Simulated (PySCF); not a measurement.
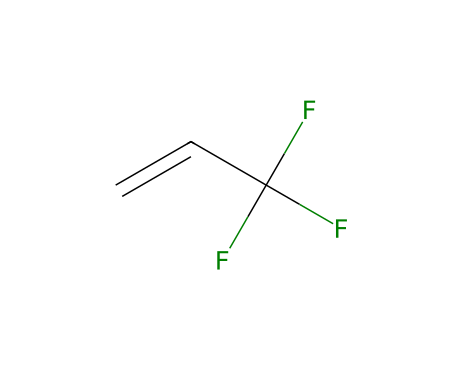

The picture comes from a calculation with PySCF.

A structural formula.

Write the SMILES.

C=CC(F)(F)F

Give the formula, hydrogens included.

C3H3F3.

An optimisation with PBE0-D3(BJ)/def2-SVP gave a structure of which point group?

Cs.

Cost: the PBE0-D3(BJ)/def2-SVP geometry optimisation behind this (9 atoms in its input) took 23 s on one thread (processor not recorded).
